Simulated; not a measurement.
## Run report: C$_{2}$HN, molecular dynamics (part 1 of 3)

System: C$_{2}$HN.
Method: RHF/def2-SVP.

It belongs to a series of runs on one base structure; here: dynamics from the highest image of the converged band. Figures and captions count atoms from 1; the log counts them from 0 in places.

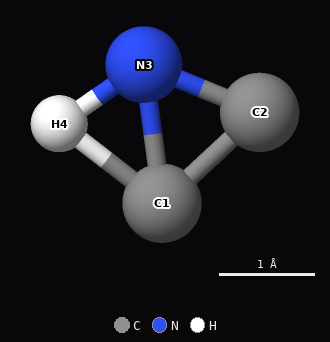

The input geometry (ball-and-stick view, seen at a tilt; atoms are numbered from 1 in the order of the input).

**Key numbers**

```json
{"quantity": "outcome", "value": "finished"}
{"quantity": "mean temperature over the second half", "value": "3488 K"}
{"quantity": "trajectory", "value": "200 steps, 100 fs"}
{"quantity": "ensemble", "value": "nve"}
{"quantity": "temperature in the input", "value": "100.0 K"}
{"quantity": "time step", "value": "0.5 fs"}
{"quantity": "potential energy (last step)", "value": "−3549.7893 eV"}
{"quantity": "mean-field energy (last step)", "value": "−3549.7893 eV"}
{"quantity": "largest force (length of the vector) (last step)", "value": "6.333 eV/Å"}
{"quantity": "hardware", "value": "1 thread of Arm Neoverse N1, 24 GiB of memory available, shared host"}
{"quantity": "wall time", "value": "1.7 min"}
{"quantity": "peak memory", "value": "0.076 GiB"}
```

So short a trajectory is not equilibrated.

**The input**
```yaml
crystal:
  periodic: [false, false, false]
  atoms:
    - { symbol: C, position_ang: [-0.472867, -0.48176, 0.463811] }
    - { symbol: C, position_ang: [0.918837, -0.282337, 0.532147] }
    - { symbol: "N", position_ang: [0.313846, 0.409377, -0.413788] }
    - { symbol: H, position_ang: [-0.759806, 0.35471, -0.582159] }
basis:
  gaussian: { orbitals: def2-SVP }
hamiltonian:
  xc: hf
md:
  timestep: 0.5
  n_steps: 200
  ensemble: nve
  temperature: 100.0
  initial_velocities: maxwell_boltzmann
  seed: 9016
```

Launched with:
```bash
dft run input.yaml --threads 1 --pin off --max-ram 2048MiB --backend cpu --events-out ev --progress --plain --runs-dir out
```

**What the program printed**
```
Engine: dft, aarch64-unknown-linux-gnu
Functional definition: HF
  exchange = exact_x
  correlation = 0
553 factors; integrals over basis functions are off by at most 2.4e-4 eV
mean field evaluation 1: about -3547.4588 eV, gradient 1.6e1 eV
mean field evaluation 2: about -3547.4605 eV, gradient 1.6e1 eV
mean field evaluation 4: about -3548.3042 eV, gradient 2.7e0 eV
mean field evaluation 8: about -3548.3326 eV, gradient 6.4e-5 eV
mean field -3548.33254526 eV, -130.3988158920 hartree, gradient 2.2e-5 eV, S^2 0.000000; 0 other end points of the search recorded, 0 dependent functions left out
the calculation of the forces begins
reference -3548.33254526 eV, -130.3988158920 hartree; 10, 10 occupied and 37, 37 virtual orbitals, 553 factors
md step     0: t =     0.00 fs  T =   100.0 K  F+E_penalty+E_count = -3548.33254526 eV  E_kin = 0.025852 eV  conserved = -3548.30669326 eV  (34 SCF iters)
these checks for a lower state are left out or cut short: starts, cluster_reference, orbital_swaps, neighbouring_geometries, increment
553 factors; integrals over basis functions are off by at most 2.4e-4 eV
mean field evaluation 16: about -3548.3323 eV, gradient 1.9e-5 eV
mean field -3548.33231916 eV, -130.3988075830 hartree, gradient 1.9e-5 eV, S^2 0.000000; 0 other end points of the search recorded, 0 dependent functions left out
the calculation of the forces begins
reference -3548.33231916 eV, -130.3988075830 hartree; 10, 10 occupied and 37, 37 virtual orbitals, 553 factors
md step     1: t =     0.50 fs  T =    99.1 K  F+E_penalty+E_count = -3548.33231916 eV  E_kin = 0.025628 eV  conserved = -3548.30669091 eV  (27 SCF iters)
[... from here on the SCF iterations and repeated set-up lines of each step are left out, up to the last step ...]
md step     2: t =     1.00 fs  T =    95.9 K  F+E_penalty+E_count = -3548.33146918 eV  E_kin = 0.024784 eV  conserved = -3548.30668496 eV  (27 SCF iters)
md step     3: t =     1.50 fs  T =    90.6 K  F+E_penalty+E_count = -3548.33009114 eV  E_kin = 0.023415 eV  conserved = -3548.30667628 eV  (27 SCF iters)
md step     4: t =     2.00 fs  T =    83.8 K  F+E_penalty+E_count = -3548.32832373 eV  E_kin = 0.021658 eV  conserved = -3548.30666602 eV  (27 SCF iters)
md step     5: t =     2.50 fs  T =    76.1 K  F+E_penalty+E_count = -3548.32633029 eV  E_kin = 0.019675 eV  conserved = -3548.30665540 eV  (27 SCF iters)
md step     6: t =     3.00 fs  T =    68.2 K  F+E_penalty+E_count = -3548.32427956 eV  E_kin = 0.017634 eV  conserved = -3548.30664542 eV  (27 SCF iters)
md step     7: t =     3.50 fs  T =    60.7 K  F+E_penalty+E_count = -3548.32233006 eV  E_kin = 0.015693 eV  conserved = -3548.30663671 eV  (27 SCF iters)
md step     8: t =     4.00 fs  T =    54.1 K  F+E_penalty+E_count = -3548.32062014 eV  E_kin = 0.013991 eV  conserved = -3548.30662946 eV  (27 SCF iters)
md step     9: t =     4.50 fs  T =    48.9 K  F+E_penalty+E_count = -3548.31926505 eV  E_kin = 0.012642 eV  conserved = -3548.30662349 eV  (27 SCF iters)
md step    10: t =     5.00 fs  T =    45.4 K  F+E_penalty+E_count = -3548.31836003 eV  E_kin = 0.011742 eV  conserved = -3548.30661840 eV  (28 SCF iters)
md step    11: t =     5.50 fs  T =    44.0 K  F+E_penalty+E_count = -3548.31798675 eV  E_kin = 0.011373 eV  conserved = -3548.30661377 eV  (28 SCF iters)
md step    12: t =     6.00 fs  T =    44.9 K  F+E_penalty+E_count = -3548.31821962 eV  E_kin = 0.011610 eV  conserved = -3548.30660940 eV  (27 SCF iters)
md step    13: t =     6.50 fs  T =    48.4 K  F+E_penalty+E_count = -3548.31912879 eV  E_kin = 0.012523 eV  conserved = -3548.30660540 eV  (27 SCF iters)
md step    14: t =     7.00 fs  T =    54.8 K  F+E_penalty+E_count = -3548.32077813 eV  E_kin = 0.014176 eV  conserved = -3548.30660215 eV  (26 SCF iters)
md step    15: t =     7.50 fs  T =    64.3 K  F+E_penalty+E_count = -3548.32321945 eV  E_kin = 0.016619 eV  conserved = -3548.30660007 eV  (27 SCF iters)
md step    16: t =     8.00 fs  T =    76.9 K  F+E_penalty+E_count = -3548.32648618 eV  E_kin = 0.019887 eV  conserved = -3548.30659923 eV  (26 SCF iters)
md step    17: t =     8.50 fs  T =    92.8 K  F+E_penalty+E_count = -3548.33059214 eV  E_kin = 0.023993 eV  conserved = -3548.30659919 eV  (27 SCF iters)
md step    18: t =     9.00 fs  T =   111.9 K  F+E_penalty+E_count = -3548.33553894 eV  E_kin = 0.028940 eV  conserved = -3548.30659886 eV  (26 SCF iters)
md step    19: t =     9.50 fs  T =   134.4 K  F+E_penalty+E_count = -3548.34133360 eV  E_kin = 0.034737 eV  conserved = -3548.30659672 eV  (26 SCF iters)
md step    20: t =    10.00 fs  T =   160.2 K  F+E_penalty+E_count = -3548.34801310 eV  E_kin = 0.041422 eV  conserved = -3548.30659116 eV  (26 SCF iters)
md step    21: t =    10.50 fs  T =   189.9 K  F+E_penalty+E_count = -3548.35566984 eV  E_kin = 0.049089 eV  conserved = -3548.30658125 eV  (25 SCF iters)
md step    22: t =    11.00 fs  T =   224.0 K  F+E_penalty+E_count = -3548.36446897 eV  E_kin = 0.057902 eV  conserved = -3548.30656667 eV  (25 SCF iters)
md step    23: t =    11.50 fs  T =   263.4 K  F+E_penalty+E_count = -3548.37465308 eV  E_kin = 0.068105 eV  conserved = -3548.30654843 eV  (25 SCF iters)
md step    24: t =    12.00 fs  T =   309.5 K  F+E_penalty+E_count = -3548.38653020 eV  E_kin = 0.080002 eV  conserved = -3548.30652812 eV  (25 SCF iters)
md step    25: t =    12.50 fs  T =   363.4 K  F+E_penalty+E_count = -3548.40044993 eV  E_kin = 0.093942 eV  conserved = -3548.30650774 eV  (37 SCF iters)
md step    26: t =    13.00 fs  T =   426.6 K  F+E_penalty+E_count = -3548.41677473 eV  E_kin = 0.110286 eV  conserved = -3548.30648885 eV  (27 SCF iters)
md step    27: t =    13.50 fs  T =   500.5 K  F+E_penalty+E_count = -3548.43585704 eV  E_kin = 0.129385 eV  conserved = -3548.30647201 eV  (27 SCF iters)
md step    28: t =    14.00 fs  T =   586.3 K  F+E_penalty+E_count = -3548.45803126 eV  E_kin = 0.151575 eV  conserved = -3548.30645650 eV  (27 SCF iters)
md step    29: t =    14.50 fs  T =   685.4 K  F+E_penalty+E_count = -3548.48362452 eV  E_kin = 0.177184 eV  conserved = -3548.30644071 eV  (27 SCF iters)
md step    30: t =    15.00 fs  T =   799.0 K  F+E_penalty+E_count = -3548.51298096 eV  E_kin = 0.206558 eV  conserved = -3548.30642310 eV  (27 SCF iters)
md step    31: t =    15.50 fs  T =   928.7 K  F+E_penalty+E_count = -3548.54648536 eV  E_kin = 0.240082 eV  conserved = -3548.30640367 eV  (27 SCF iters)
md step    32: t =    16.00 fs  T =  1076.1 K  F+E_penalty+E_count = -3548.58456791 eV  E_kin = 0.278183 eV  conserved = -3548.30638471 eV  (27 SCF iters)
md step    33: t =    16.50 fs  T =  1242.9 K  F+E_penalty+E_count = -3548.62767934 eV  E_kin = 0.321309 eV  conserved = -3548.30637054 eV  (27 SCF iters)
md step    34: t =    17.00 fs  T =  1430.8 K  F+E_penalty+E_count = -3548.67624401 eV  E_kin = 0.369878 eV  conserved = -3548.30636598 eV  (27 SCF iters)
md step    35: t =    17.50 fs  T =  1641.0 K  F+E_penalty+E_count = -3548.73061692 eV  E_kin = 0.424243 eV  conserved = -3548.30637408 eV  (27 SCF iters)
md step    36: t =    18.00 fs  T =  1874.8 K  F+E_penalty+E_count = -3548.79107544 eV  E_kin = 0.484681 eV  conserved = -3548.30639474 eV  (27 SCF iters)
md step    37: t =    18.50 fs  T =  2133.0 K  F+E_penalty+E_count = -3548.85785740 eV  E_kin = 0.551430 eV  conserved = -3548.30642715 eV  (28 SCF iters)
md step    38: t =    19.00 fs  T =  2416.6 K  F+E_penalty+E_count = -3548.93121280 eV  E_kin = 0.624741 eV  conserved = -3548.30647208 eV  (28 SCF iters)
md step    39: t =    19.50 fs  T =  2726.6 K  F+E_penalty+E_count = -3549.01141418 eV  E_kin = 0.704878 eV  conserved = -3548.30653657 eV  (28 SCF iters)
md step    40: t =    20.00 fs  T =  3063.7 K  F+E_penalty+E_count = -3549.09866259 eV  E_kin = 0.792027 eV  conserved = -3548.30663519 eV  (27 SCF iters)
md step    41: t =    20.50 fs  T =  3427.5 K  F+E_penalty+E_count = -3549.19286711 eV  E_kin = 0.886079 eV  conserved = -3548.30678796 eV  (28 SCF iters)
md step    42: t =    21.00 fs  T =  3815.2 K  F+E_penalty+E_count = -3549.29332982 eV  E_kin = 0.986315 eV  conserved = -3548.30701512 eV  (27 SCF iters)
md step    43: t =    21.50 fs  T =  4220.5 K  F+E_penalty+E_count = -3549.39841652 eV  E_kin = 1.091087 eV  conserved = -3548.30733001 eV  (27 SCF iters)
md step    44: t =    22.00 fs  T =  4632.5 K  F+E_penalty+E_count = -3549.50532020 eV  E_kin = 1.197588 eV  conserved = -3548.30773245 eV  (27 SCF iters)
md step    45: t =    22.50 fs  T =  5035.6 K  F+E_penalty+E_count = -3549.61001755 eV  E_kin = 1.301813 eV  conserved = -3548.30820430 eV  (25 SCF iters)
md step    46: t =    23.00 fs  T =  5410.7 K  F+E_penalty+E_count = -3549.70748358 eV  E_kin = 1.398774 eV  conserved = -3548.30870965 eV  (25 SCF iters)
md step    47: t =    23.50 fs  T =  5736.4 K  F+E_penalty+E_count = -3549.79216847 eV  E_kin = 1.482969 eV  conserved = -3548.30919899 eV  (25 SCF iters)
md step    48: t =    24.00 fs  T =  5992.0 K  F+E_penalty+E_count = -3549.85867500 eV  E_kin = 1.549057 eV  conserved = -3548.30961756 eV  (25 SCF iters)
md step    49: t =    24.50 fs  T =  6160.5 K  F+E_penalty+E_count = -3549.90251583 eV  E_kin = 1.592600 eV  conserved = -3548.30991539 eV  (25 SCF iters)
md step    50: t =    25.00 fs  T =  6230.6 K  F+E_penalty+E_count = -3549.92080015 eV  E_kin = 1.610742 eV  conserved = -3548.31005820 eV  (25 SCF iters)
md step    51: t =    25.50 fs  T =  6199.4 K  F+E_penalty+E_count = -3549.91269586 eV  E_kin = 1.602662 eV  conserved = -3548.31003402 eV  (26 SCF iters)
md step    52: t =    26.00 fs  T =  6071.9 K  F+E_penalty+E_count = -3549.87955302 eV  E_kin = 1.569695 eV  conserved = -3548.30985786 eV  (25 SCF iters)
md step    53: t =    26.50 fs  T =  5860.5 K  F+E_penalty+E_count = -3549.82462334 eV  E_kin = 1.515052 eV  conserved = -3548.30957152 eV  (35 SCF iters)
md step    54: t =    27.00 fs  T =  5582.3 K  F+E_penalty+E_count = -3549.75238343 eV  E_kin = 1.443145 eV  conserved = -3548.30923798 eV  (25 SCF iters)
md step    55: t =    27.50 fs  T =  5255.4 K  F+E_penalty+E_count = -3549.66755619 eV  E_kin = 1.358628 eV  conserved = -3548.30892812 eV  (25 SCF iters)
md step    56: t =    28.00 fs  T =  4894.6 K  F+E_penalty+E_count = -3549.57404362 eV  E_kin = 1.265342 eV  conserved = -3548.30870112 eV  (25 SCF iters)
md step    57: t =    28.50 fs  T =  4508.5 K  F+E_penalty+E_count = -3549.47411655 eV  E_kin = 1.165543 eV  conserved = -3548.30857354 eV  (26 SCF iters)
md step    58: t =    29.00 fs  T =  4099.7 K  F+E_penalty+E_count = -3549.36833355 eV  E_kin = 1.059843 eV  conserved = -3548.30849029 eV  (26 SCF iters)
md step    59: t =    29.50 fs  T =  3668.1 K  F+E_penalty+E_count = -3549.25660167 eV  E_kin = 0.948279 eV  conserved = -3548.30832307 eV  (25 SCF iters)
md step    60: t =    30.00 fs  T =  3219.9 K  F+E_penalty+E_count = -3549.14033333 eV  E_kin = 0.832404 eV  conserved = -3548.30792888 eV  (25 SCF iters)
md step    61: t =    30.50 fs  T =  2775.2 K  F+E_penalty+E_count = -3549.02471681 eV  E_kin = 0.717446 eV  conserved = -3548.30727094 eV  (25 SCF iters)
md step    62: t =    31.00 fs  T =  2370.1 K  F+E_penalty+E_count = -3548.91924475 eV  E_kin = 0.612728 eV  conserved = -3548.30651686 eV  (25 SCF iters)
md step    63: t =    31.50 fs  T =  2046.7 K  F+E_penalty+E_count = -3548.83509811 eV  E_kin = 0.529122 eV  conserved = -3548.30597644 eV  (26 SCF iters)
md step    64: t =    32.00 fs  T =  1835.6 K  F+E_penalty+E_count = -3548.78039895 eV  E_kin = 0.474531 eV  conserved = -3548.30586763 eV  (25 SCF iters)
md step    65: t =    32.50 fs  T =  1743.2 K  F+E_penalty+E_count = -3548.75679666 eV  E_kin = 0.450664 eV  conserved = -3548.30613263 eV  (25 SCF iters)
md step    66: t =    33.00 fs  T =  1754.7 K  F+E_penalty+E_count = -3548.76012830 eV  E_kin = 0.453616 eV  conserved = -3548.30651187 eV  (25 SCF iters)
md step    67: t =    33.50 fs  T =  1846.8 K  F+E_penalty+E_count = -3548.78422309 eV  E_kin = 0.477445 eV  conserved = -3548.30677850 eV  (25 SCF iters)
md step    68: t =    34.00 fs  T =  2002.1 K  F+E_penalty+E_count = -3548.82447564 eV  E_kin = 0.517593 eV  conserved = -3548.30688291 eV  (25 SCF iters)
md step    69: t =    34.50 fs  T =  2212.5 K  F+E_penalty+E_count = -3548.87889847 eV  E_kin = 0.571978 eV  conserved = -3548.30692082 eV  (26 SCF iters)
md step    70: t =    35.00 fs  T =  2475.2 K  F+E_penalty+E_count = -3548.94690377 eV  E_kin = 0.639884 eV  conserved = -3548.30702007 eV  (25 SCF iters)
md step    71: t =    35.50 fs  T =  2785.6 K  F+E_penalty+E_count = -3549.02739665 eV  E_kin = 0.720140 eV  conserved = -3548.30725625 eV  (25 SCF iters)
md step    72: t =    36.00 fs  T =  3132.7 K  F+E_penalty+E_count = -3549.11749361 eV  E_kin = 0.809864 eV  conserved = -3548.30763002 eV  (26 SCF iters)
md step    73: t =    36.50 fs  T =  3497.7 K  F+E_penalty+E_count = -3549.21231426 eV  E_kin = 0.904228 eV  conserved = -3548.30808664 eV  (26 SCF iters)
md step    74: t =    37.00 fs  T =  3856.9 K  F+E_penalty+E_count = -3549.30563770 eV  E_kin = 0.997089 eV  conserved = -3548.30854870 eV  (25 SCF iters)
md step    75: t =    37.50 fs  T =  4185.5 K  F+E_penalty+E_count = -3549.39097132 eV  E_kin = 1.082029 eV  conserved = -3548.30894199 eV  (26 SCF iters)
md step    76: t =    38.00 fs  T =  4461.6 K  F+E_penalty+E_count = -3549.46262908 eV  E_kin = 1.153417 eV  conserved = -3548.30921247 eV  (26 SCF iters)
md step    77: t =    38.50 fs  T =  4669.7 K  F+E_penalty+E_count = -3549.51655503 eV  E_kin = 1.207223 eV  conserved = -3548.30933230 eV  (26 SCF iters)
md step    78: t =    39.00 fs  T =  4802.2 K  F+E_penalty+E_count = -3549.55077320 eV  E_kin = 1.241473 eV  conserved = -3548.30930002 eV  (26 SCF iters)
md step    79: t =    39.50 fs  T =  4859.6 K  F+E_penalty+E_count = -3549.56544921 eV  E_kin = 1.256314 eV  conserved = -3548.30913491 eV  (25 SCF iters)
md step    80: t =    40.00 fs  T =  4849.8 K  F+E_penalty+E_count = -3549.56263149 eV  E_kin = 1.253762 eV  conserved = -3548.30886959 eV  (26 SCF iters)
md step    81: t =    40.50 fs  T =  4785.9 K  F+E_penalty+E_count = -3549.54578192 eV  E_kin = 1.237240 eV  conserved = -3548.30854148 eV  (37 SCF iters)
md step    82: t =    41.00 fs  T =  4684.5 K  F+E_penalty+E_count = -3549.51921473 eV  E_kin = 1.211028 eV  conserved = -3548.30818702 eV  (26 SCF iters)
md step    83: t =    41.50 fs  T =  4563.3 K  F+E_penalty+E_count = -3549.48753266 eV  E_kin = 1.179693 eV  conserved = -3548.30783968 eV  (26 SCF iters)
md step    84: t =    42.00 fs  T =  4439.0 K  F+E_penalty+E_count = -3549.45510811 eV  E_kin = 1.147580 eV  conserved = -3548.30752851 eV  (26 SCF iters)
md step    85: t =    42.50 fs  T =  4326.0 K  F+E_penalty+E_count = -3549.42563790 eV  E_kin = 1.118361 eV  conserved = -3548.30727719 eV  (26 SCF iters)
md step    86: t =    43.00 fs  T =  4234.5 K  F+E_penalty+E_count = -3549.40179855 eV  E_kin = 1.094696 eV  conserved = -3548.30710245 eV  (27 SCF iters)
md step    87: t =    43.50 fs  T =  4170.0 K  F+E_penalty+E_count = -3549.38504076 eV  E_kin = 1.078031 eV  conserved = -3548.30701016 eV  (27 SCF iters)
```
